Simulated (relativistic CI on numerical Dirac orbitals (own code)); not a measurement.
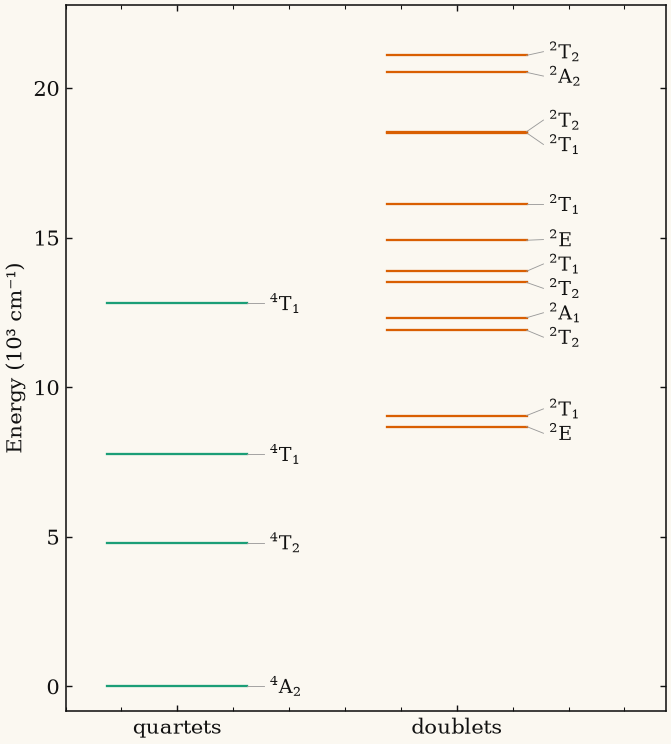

Terms of d⁷ with B = 410 and C = 1,960 cm⁻¹ in a field of Td symmetry with 10Dq = −4,800 cm⁻¹. Parametric ligand-field model of a d shell (Racah B and C, crystal field, no spin-orbit coupling), computed by exact diagonalisation.

Give the ground term and the d–d bands.

Answer. The ground term is ⁴A₂, high spin, with 4.0 electrons in the e pair. Lowest spin-allowed bands: ⁴T₂ at 4,800 cm⁻¹, ⁴T₁ at 7,750 cm⁻¹ and ⁴T₁ at 12,800 cm⁻¹. Lowest spin-forbidden terms: ²E at 8,680 cm⁻¹ and ²T₁ at 9,050 cm⁻¹.
